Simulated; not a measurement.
## Single-point calculation of SrBrCl

- system: SrBrCl (slab, 3 atoms in the cell)
- method: DFT, HSE06 with spin-orbit coupling, plane waves, PAW (unnamed code)

The geometry comes from this level: r2SCAN.

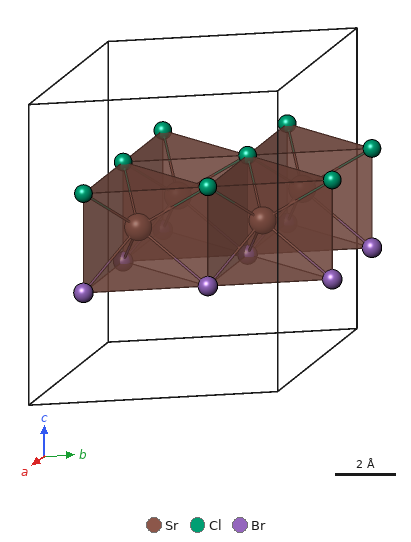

The structure (polyhedral view of the 2 × 2 repeat of the cell, with the vacuum cut short, seen slightly off an axis; polyhedra are completed across the faces of the cell). An atom can appear more than once, as a periodic image.

### The input
```yaml
crystal:
  lattice:
    - [4.2650295893, 0.0, 0.0]
    - [-2.1325147947, 3.6936239722, 0.0]
    - [0.0, 0.0, 31.41609736]
  atoms:
    - { symbol: Sr, position: [0.3333333333, 0.6666666667, 0.2889453339] }
    - { symbol: Cl, position: [0.6666666667, 0.3333333333, 0.3401728329] }
    - { symbol: Br, position: [0.6666666667, 0.3333333333, 0.2303138528] }
  periodic: [true, true, false]
kpoints:
  mp_grid: { grid: [6, 6, 1] }
  band_path:
    path:
      - [0.0, 0.0, 0.0]
      - [0.5, 0.0, 0.0]
      - [0.3333333333, 0.3333333333, 0.0]
      - [0.166667, 0.166667, 0.0]
      - [0.0, 0.5, 0.0]
    npoints: 1
hamiltonian:
  xc: hse06
scf:
  occupations: { method: fixed }
  n_extra_bands: 8
magnetization:
  noncollinear: true
  spin_orbit: true
output:
  eigenvalues: true
```

Launched with:
```bash
dft run input.yaml --threads 4 --pin off --max-ram 5529MiB --backend cpu --events-out ev --progress --plain --runs-dir out
```

### The program's output
```
scf.n_extra_bands = 8 over 24 filled bands (N_el = 24.0): the run solves 32 bands
Engine: dft, x86_64-unknown-linux-gnu
Pseudopotentials: kind: paw_fr
Pseudopotential: Sr, paw_fr, valence charge 10, recommended cutoff 420 eV (normal), Sr.paw#standard-fr
Pseudopotential: Cl, paw_fr, valence charge 7, recommended cutoff 420 eV (normal), Cl.paw#standard-fr
Pseudopotential: Br, paw_fr, valence charge 7, recommended cutoff 420 eV (normal), Br.paw#standard-fr
Functional definition: HSE06
  parameter a = 0.25
  parameter omega = 0.11/bohr
  exchange = pbe_x - a*pbe_x_sr(omega) + a*exact_x_sr(omega)
  correlation = pbe_c
davidson cushion auto → on  (no smearing: the cushion is to keep the highest requested band from converging to the state above it; pin scf.eigensolver.cushion to override)
non-collinear run that drives no moment, with spin-orbit: no starting moment large enough to seed its density (crystal.atoms[].spin), no starting occupations that ask for one, no magnetisation constraint and no magnetic field, so the semilocal B_xc is pinned to zero
Crystal: 3 atoms, lattice volume = 494.911 Å³
Basis set: ecut = 420 eV, 9639 PW (Γ)
Bands: 32, of which v1, the nominal top of the filled ones, is band 24 counted from 1 (23 counted from 0)
Symmetry: 6 space group operations + 6 with time reversal
Magnetic group: BNS 156.50 (UNI 1280), of the structure as read, at distance tolerance 7.9e-5 Å
k-points: 7 of 36 (time reversal used)
Projection manifold: j_resolved (fully-relativistic pseudo-atomic orbitals)
Non-local potential: Sr, projectors of the file, l = 0: 3, l = 1: 4, l = 2: 4
Non-local potential: Cl, projectors of the file, l = 0: 2, l = 1: 4, l = 2: 4
Non-local potential: Br, projectors of the file, l = 0: 2, l = 1: 4, l = 2: 4
PAW form: soft (Blöchl's): semilocal exchange-correlation on the pseudo side does not see the compensation charge
PAW frozen core: Sr, regenerated for the run's functional, and the local potential with it (the file was generated under x = pbe(κ = 0.804, μ = 0.2195149727645171), c = pbe(β = 0.06672455060314922))
PAW frozen core: Cl, regenerated for the run's functional, and the local potential with it (the file was generated under x = pbe(κ = 0.804, μ = 0.2195149727645171), c = pbe(β = 0.06672455060314922))
PAW frozen core: Br, regenerated for the run's functional, and the local potential with it (the file was generated under x = pbe(κ = 0.804, μ = 0.2195149727645171), c = pbe(β = 0.06672455060314922))
PAW one-centre angular grid: Sr, 110 points (default); XC on 64 Gauss nodes
PAW one-centre angular grid: Cl, 110 points (default); XC on 64 Gauss nodes
PAW one-centre angular grid: Br, 110 points (default); XC on 64 Gauss nodes
Initial density: superposition of atomic densities (neutral atoms: chi_scale 0, normalization atom)
Initial wavefunctions: pseudopotential atomic-orbital guess
Functional: x = pbe(κ = 0.804, μ = 0.2195149727645171), c = pbe(β = 0.06672455060314922), warm-up for x = pbe(κ = 0.804, μ = 0.2195149727645171) + 0.25 (exact − pbe) at short range (hse, ω = 0.20786987370883472 Å⁻¹), c = pbe(β = 0.06672455060314922); HSE06 as pw.x's `hse` composes it (authors' and Libxc's form: `xc: wpbeh`)
iter 1 solved again at ethr=5.48e-3 eV; its pass at ethr=1.00e-1 eV (dr2=1.31e0 eV) is discarded
SCF iter   1: F=—  HF=-7414.661195 eV  |F-HF|=—  |Δ(HF+E_count)|=         —  Δρ=1.10e-2  dr2=1.29e0  dr2_m=0.00e0 (ungated)  ethr=5.48e-3  |M|=0.00e0 ∫|m|=0.00e0 μB  |m|>n=0.0e0 m-floor=0.0e0 τ_xc=0.0e0  β_m=0.30  ⟨swp⟩=7.1  Hψ=1601  notcnv=0
preconditioner: auto → none  [insulator: Δε(μ)=4.870 eV  Ē_g=13.756 eV  n_scr=16 (ndim 8)  ℏωp=7.8 eV  f_vac=0.760]
SCF iter   2: F=—  HF=-7414.346026 eV  |F-HF|=—  |Δ(HF+E_count)|=   3.15e-1  Δρ=5.72e-3  dr2=2.97e-1  dr2_m=0.00e0 (ungated)  ethr=5.39e-3  |M|=0.00e0 ∫|m|=0.00e0 μB  |m|>n=0.0e0 m-floor=0.0e0 τ_xc=0.0e0  β_m=0.42  ⟨swp⟩=3.6  Hψ=522  notcnv=0  defer=1
iter 3 solved again at ethr=1.18e-4 eV; its pass at ethr=1.24e-3 eV (dr2=2.82e-2 eV) is discarded
SCF iter   3: F=—  HF=-7414.335947 eV  |F-HF|=—  |Δ(HF+E_count)|=   1.01e-2  Δρ=2.44e-3  dr2=2.85e-2  dr2_m=0.00e0 (ungated)  ethr=1.18e-4  |M|=0.00e0 ∫|m|=0.00e0 μB  |m|>n=0.0e0 m-floor=0.0e0 τ_xc=0.0e0  β_m=0.56  ⟨swp⟩=4.1  Hψ=1221  notcnv=0  defer=4
SCF iter   4: F=—  HF=-7414.346994 eV  |F-HF|=—  |Δ(HF+E_count)|=   1.10e-2  Δρ=8.72e-4  dr2=9.11e-3  dr2_m=0.00e0 (ungated)  ethr=1.18e-4  |M|=0.00e0 ∫|m|=0.00e0 μB  |m|>n=0.0e0 m-floor=0.0e0 τ_xc=0.0e0  β_m=0.50  ⟨swp⟩=4.9  Hψ=698  notcnv=0  defer=3
SCF iter   5: F=-7414.346400 eV  HF=-7414.346653 eV  |F-HF|=2.53e-4  |Δ(HF+E_count)|=   3.41e-4  Δρ=2.62e-4  dr2=5.13e-4  dr2_m=0.00e0 (ungated)  ethr=3.80e-5  |M|=0.00e0 ∫|m|=0.00e0 μB  |m|>n=0.0e0 m-floor=0.0e0 τ_xc=0.0e0  ⟨swp⟩=4.6  Hψ=670  notcnv=0
SCF 1 stopped early in 5 iterations: F = -7414.346400 eV  dr2 = 5.13e-4
  greatest PAW one-centre occupation: 0.987 electrons in one spin orbital (limit 2), on the Sr atom at site 0 (counted from 0), in its partial waves of l = 0
Projection manifold: j_resolved (fully-relativistic pseudo-atomic orbitals)
Initial density: handed on by an earlier stage of this run
Initial wavefunctions: those handed on with the density
Functional: x = pbe(κ = 0.804, μ = 0.2195149727645171) + 0.25 (exact − pbe) at short range (hse, ω = 0.20786987370883472 Å⁻¹), c = pbe(β = 0.06672455060314922); HSE06 as pw.x's `hse` composes it (authors' and Libxc's form: `xc: wpbeh`)
Exchange kernel: α = 0.2500, screened, ω = 0.2079 Å⁻¹, Wigner–Seitz truncation, v(0) = 1046.8758 eV·Å³, q-mesh 6×6×1, nearest image of the exchange supercell L = 25.59 Å, pair-density grid 20×20×135, without the augmentation charges, whose exchange is taken in its separable form by FFT convolution over the k-point mesh (sized by the pseudopotential files, 25×25×216 at the most)
Frozen-core exchange: fock
SCF iter   1: F=—  HF=-7417.099573 eV  |F-HF|=—  |Δ(HF+E_count)|=         —  Δρ=1.43e-3  dr2=1.76e-2  dr2_m=0.00e0 (ungated)  ethr=2.14e-5  |M|=0.00e0 ∫|m|=0.00e0 μB  |m|>n=0.0e0 m-floor=0.0e0 τ_xc=0.0e0  β_m=0.30  ⟨swp⟩=10.6  Hψ=1146  notcnv=0
preconditioner: auto → none  [insulator: Δε(μ)=5.761 eV  Ē_g=8.906 eV  n_scr=16 (ndim 8)  ℏωp=5.8 eV  f_vac=0.771]
SCF iter   2: F=—  HF=-7417.093982 eV  |F-HF|=—  |Δ(HF+E_count)|=   5.59e-3  Δρ=6.27e-4  dr2=2.01e-3  dr2_m=0.00e0 (ungated)  ethr=2.14e-5  |M|=0.00e0 ∫|m|=0.00e0 μB  |m|>n=0.0e0 m-floor=0.0e0 τ_xc=0.0e0  β_m=0.43  ⟨swp⟩=4.1  Hψ=694  notcnv=0
SCF iter   3: F=—  HF=-7417.097570 eV  |F-HF|=—  |Δ(HF+E_count)|=   3.59e-3  Δρ=3.23e-4  dr2=4.37e-4  dr2_m=0.00e0 (ungated)  ethr=6.87e-6  |M|=0.00e0 ∫|m|=0.00e0 μB  |m|>n=0.0e0 m-floor=0.0e0 τ_xc=0.0e0  β_m=0.43  ⟨swp⟩=5.3  Hψ=758  notcnv=0
SCF iter   4: F=—  HF=-7417.097430 eV  |F-HF|=—  |Δ(HF+E_count)|=   1.39e-4  Δρ=1.21e-4  dr2=6.63e-5  dr2_m=0.00e0 (ungated)  ethr=1.75e-6  |M|=0.00e0 ∫|m|=0.00e0 μB  |m|>n=0.0e0 m-floor=0.0e0 τ_xc=0.0e0  β_m=0.63  ⟨swp⟩=4.1  Hψ=623  notcnv=0
SCF iter   5: F=—  HF=-7417.097434 eV  |F-HF|=—  |Δ(HF+E_count)|=   3.90e-6  Δρ=2.05e-5  dr2=7.90e-6  dr2_m=0.00e0 (ungated)  ethr=2.02e-7  |M|=0.00e0 ∫|m|=0.00e0 μB  |m|>n=0.0e0 m-floor=0.0e0 τ_xc=0.0e0  β_m=0.64  ⟨swp⟩=4.6  Hψ=697  notcnv=0
SCF iter   6: F=-7417.097488 eV  HF=-7417.097490 eV  |F-HF|=1.54e-6  |Δ(HF+E_count)|=   5.58e-5  Δρ=2.40e-5  dr2=2.53e-6  dr2_m=0.00e0 (ungated)  ethr=1.54e-8  |M|=0.00e0 ∫|m|=0.00e0 μB  |m|>n=0.0e0 m-floor=0.0e0 τ_xc=0.0e0  ⟨swp⟩=7.3  Hψ=969  notcnv=0  defer=14
SCF 2 stopped early in 6 iterations: F = -7417.097488 eV  dr2 = 2.53e-6
hybrid outer 1: dexx = +4.780e-3 eV, tail = 1.52e-5 eV
Projection manifold: j_resolved (fully-relativistic pseudo-atomic orbitals)
Exchange kernel: α = 0.2500, screened, ω = 0.2079 Å⁻¹, Wigner–Seitz truncation, v(0) = 1046.8758 eV·Å³, q-mesh 6×6×1, nearest image of the exchange supercell L = 25.59 Å, pair-density grid 20×20×135, without the augmentation charges, whose exchange is taken in its separable form by FFT convolution over the k-point mesh (sized by the pseudopotential files, 25×25×216 at the most)
Frozen-core exchange: fock
SCF iter   1: F=—  HF=-7417.097730 eV  |F-HF|=—  |Δ(HF+E_count)|=         —  Δρ=1.31e-5  dr2=5.55e-7  dr2_m=0.00e0 (ungated)  ethr=3.18e-7  |M|=0.00e0 ∫|m|=0.00e0 μB  |m|>n=0.0e0 m-floor=0.0e0 τ_xc=0.0e0  β_m=0.30  ⟨swp⟩=5.7  Hψ=660  notcnv=0
preconditioner: auto → none  [insulator: Δε(μ)=5.714 eV  Ē_g=8.823 eV  n_scr=16 (ndim 8)  ℏωp=5.8 eV  f_vac=0.772]
SCF iter   2: F=—  HF=-7417.097730 eV  |F-HF|=—  |Δ(HF+E_count)|=   5.85e-8  Δρ=8.49e-6  dr2=1.41e-7  dr2_m=0.00e0 (ungated)  ethr=1.94e-9  |M|=0.00e0 ∫|m|=0.00e0 μB  |m|>n=0.0e0 m-floor=0.0e0 τ_xc=0.0e0  β_m=0.65  ⟨swp⟩=6.4  Hψ=808  notcnv=0
SCF iter   3: F=—  HF=-7417.097730 eV  |F-HF|=—  |Δ(HF+E_count)|=   5.94e-8  Δρ=6.23e-6  dr2=2.20e-7  dr2_m=0.00e0 (ungated)  ethr=5.56e-10  |M|=0.00e0 ∫|m|=0.00e0 μB  |m|>n=0.0e0 m-floor=0.0e0 τ_xc=0.0e0  β_m=0.49  ⟨swp⟩=5.3  Hψ=808  notcnv=0  defer=8
SCF iter   4: F=-7417.097730 eV  HF=-7417.097730 eV  |F-HF|=3.06e-8  |Δ(HF+E_count)|=   6.62e-8  Δρ=2.93e-6  dr2=4.76e-8  dr2_m=0.00e0 (ungated)  ethr=5.56e-10  |M|=0.00e0 ∫|m|=0.00e0 μB  |m|>n=0.0e0 m-floor=0.0e0 τ_xc=0.0e0  ⟨swp⟩=3.9  Hψ=617  notcnv=0
SCF 3 converged in 4 iterations: F = -7417.097730 eV  dr2 = 4.76e-8
```

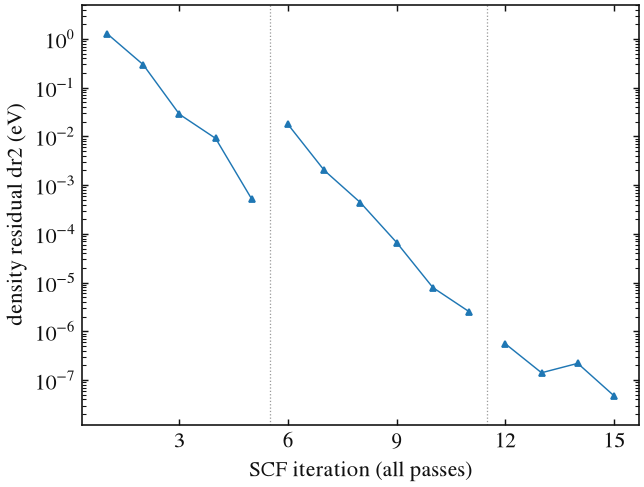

Convergence of the self-consistent field: density residual dr2 against the SCF iteration. The run starts with a semilocal functional; after that each stretch between dotted lines is one SCF of the hybrid functional between two exact rebuilds of the exchange operator by the outer loop. Early passes are stopped at a loose threshold. The passes take 5, 6 and 4 iterations.

```
hybrid outer 2: dexx = +1.697e-7 eV, tail = 1.10e-7 eV, Δε = 3.31e-3 eV (about 3.01e-4 eV left of the loop's levels)
the search or the solves at the SCF's close seem to have found levels that the self-consistency loop had missed (the run counts 1). By its estimate they hold under 1e-12 electrons; where the run keeps them, the occupations were computed again with them
NSCF: frozen V_eff on 5 k-points
hybrid SCF converged: 2 outer / 10 inner (+5 warm-up), last move |dexx| = 1.70e-7 eV, tail = 1.10e-7 eV
Magnetization: |M| = 0.0000 μB,  M = (+0.0000, +0.0000, +0.0000) μB
Absolute magnetization: 0.0000 μB (∫|m|)
  site 0: m = (+0.0000, +0.0000, +0.0000) μB, |m| = 0.0000 μB  (R = 1.21 Å)
  site 1: m = (+0.0000, +0.0000, +0.0000) μB, |m| = 0.0000 μB  (R = 1.21 Å)
  site 2: m = (+0.0000, +0.0000, +0.0000) μB, |m| = 0.0000 μB  (R = 1.27 Å)
Free energy (F): -7417.097730 eV
Frozen-core exchange: fock
Harris-Foulkes:  -7417.097730 eV  (|F-HF|=3.06e-8)
Internal energy: -7417.097730 eV  (E = F + TS)
E sigma→0 (E₀):  -7417.097730 eV
Fermi energy:    -8.534139 eV
--- Per-component energies (eV) ---
  E_band       = -441.620435
  E_kinetic    = 539.401670
  E_local      = -21720.193119  (includes V_loc(G=0)·N_el)
  E_nonlocal   = 299.753206
  E_hartree    = 10456.386454
  E_xc         = -433.216922
  E_vxc        = -310.276209  (∫ρ·V_xc dr)
  E_exx        = -52.066011  (= α·E_x^exact, valence–valence)
  E_paw        = -5664.465023  (= ΣΔE_a)
  E_vpaw       = -58.932911  (= ΣTr[D̂ρ^β])
  E_aug_tail   = 0.000088  (compensation charges beyond the density's cutoff)
  E_ewald      = 9158.141582
  E_core_change = -0.839654  (= ΣΔE_core)
  E_smearing   = -0.000000  (= −TS)
  E_closure    = -0.000000  (closes the sum)
  Σ components = -7417.097730   (vs F -7417.097730, Δ=-9.09e-13)
--- Band table (eV; the first three rows and the last of 7) ---
  k-point 0: bands = ["-43.9237", "-43.9237", "-25.5194", "-25.5194", "-24.4818", "-24.4818", "-24.2707", "-24.2707", "-22.7768", "-22.7768", "-21.7942", "-21.7942", "-10.7548", "-10.7548", "-9.9228", "-9.9228", "-9.8311", "-9.8311", "-9.0051", "-9.0051", "-8.5972", "-8.5972", "-8.5341", "-8.5341", "-2.8192", "-2.8192", "-1.1854", "-1.1854", "-0.8131", "-0.8131", "-0.7565", "-0.7565"]
  k-point 1: bands = ["-43.9204", "-43.9204", "-25.5485", "-25.5201", "-24.5279", "-24.4429", "-24.3509", "-24.3276", "-22.7098", "-22.6456", "-21.8236", "-21.7941", "-10.6437", "-10.6407", "-10.1183", "-10.1042", "-9.8841", "-9.8822", "-9.2448", "-9.1367", "-8.7991", "-8.7125", "-8.5872", "-8.5870", "-2.4628", "-2.4309", "-1.4370", "-1.4349", "-0.9128", "-0.9118", "-0.5158", "-0.5124"]
  k-point 2: bands = ["-43.9137", "-43.9137", "-25.5940", "-25.5670", "-24.5916", "-24.5262", "-24.3488", "-24.3402", "-22.5962", "-22.5305", "-21.8201", "-21.7856", "-10.5779", "-10.5734", "-10.3553", "-10.3430", "-9.9323", "-9.9310", "-9.6822", "-9.6232", "-8.9422", "-8.9102", "-8.6141", "-8.6067", "-2.6928", "-2.6857", "-0.7180", "-0.7089", "-0.2996", "-0.2912", "0.2118", "0.2155"]
  k-point 6: bands = ["-43.9088", "-43.9088", "-25.6840", "-25.5275", "-24.7671", "-24.4127", "-24.4119", "-24.3116", "-22.5728", "-22.5082", "-21.7790", "-21.7323", "-10.4699", "-10.4179", "-10.3921", "-10.3151", "-10.2672", "-10.2312", "-9.7877", "-9.5198", "-9.5112", "-9.2130", "-8.6688", "-8.6665", "-2.4187", "-2.4002", "-0.5743", "-0.5698", "0.6426", "0.6623", "0.7147", "0.7311"]
  the weakly bound empty levels are not read free of the cell's end (exact_exchange)
```

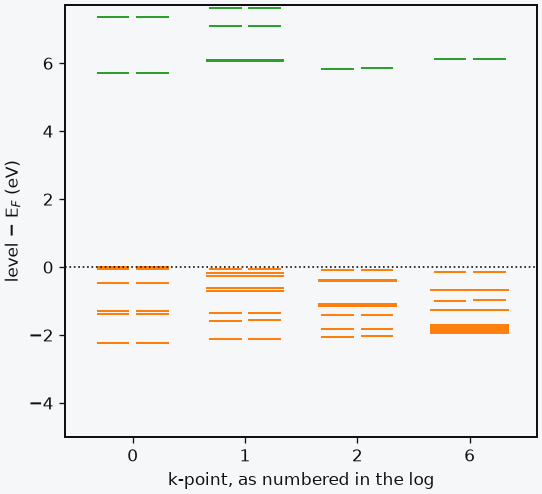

Kohn–Sham levels near the Fermi level (dotted) at the few k-points that the log prints; levels within 0.02 eV of each other stand side by side. Among these points the highest filled and lowest empty levels are 5.71 eV apart, which is the gap on the mesh.

### Summary

- outcome: converged
- electrons treated: 24
- free energy: −7417.0977 eV
- Fermi energy: −8.534 eV
- gap on the k-point mesh: 5.71 eV
- net moment of the cell: 0.00 μB
- integrated absolute moment: 0.00 μB
- hardware: 4 threads of Intel Xeon (Sapphire Rapids), 32 GiB of memory available, shared host
- wall time: 6.5 min (CPU time 25 min)
- peak memory: 3.7 GiB
